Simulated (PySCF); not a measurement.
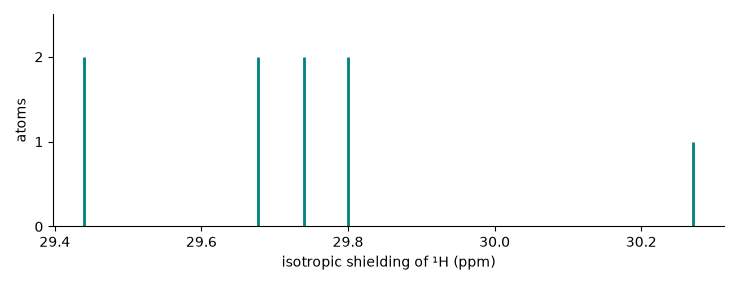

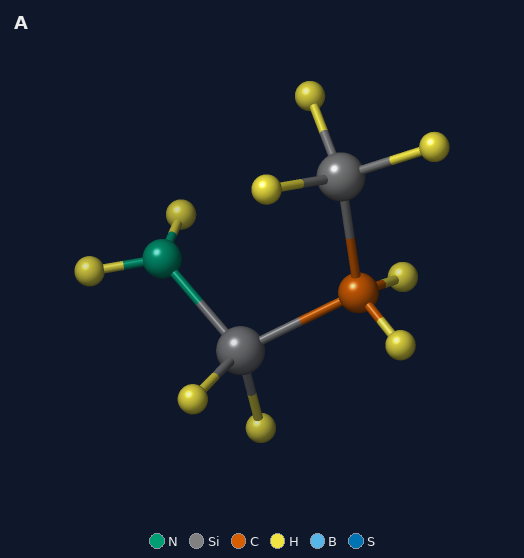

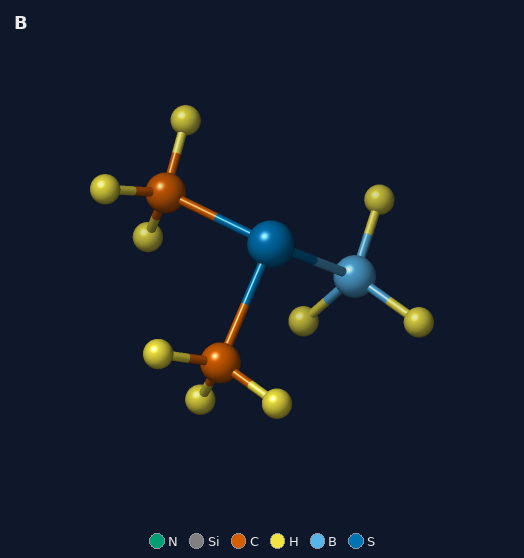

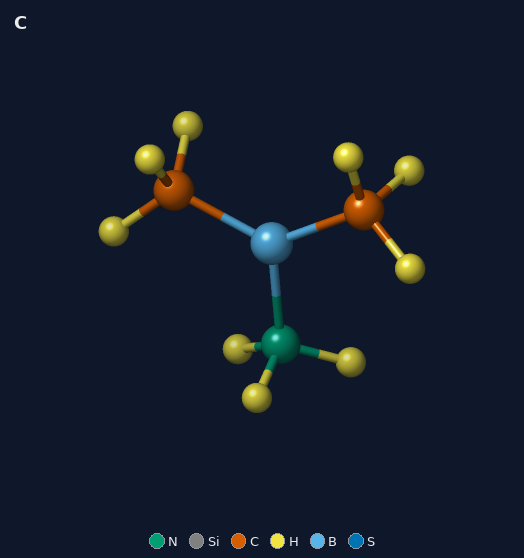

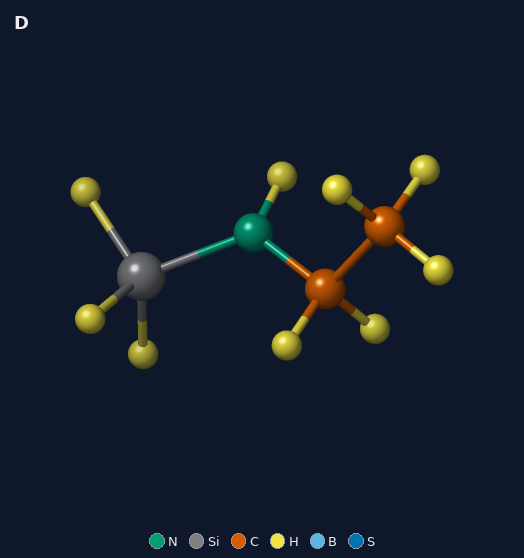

The sticks are computed shieldings of one of the molecules, for one fixed geometry (GFN2-xTB) with near-equal lines merged to their mean. Low shielding means a high chemical shift. Method: GIAO PBE0/pcSseg-1 NMR shielding, non-relativistic, gas phase (PySCF 2.14.0).

Match the spectrum to a structure.

B, `[BH3-][S+](C)C`. Its 9 H atoms give lines at 29.44 (2 atoms), 29.68 (2 atoms), 29.74 (2 atoms), 29.80 (2 atoms), 30.27 ppm.

The geometry is semi-empirical. Around B such bond lengths and angles can be off by a tenth of an ångström or more and by several degrees, and values that hang on the shape move with them.

Run times: 3 timed runs behind this (PBE0/pcSseg-1 NMR shielding; inputs of 13 atoms) took 7.2 to 9.5 s of wall time each, on one thread (processor not recorded).
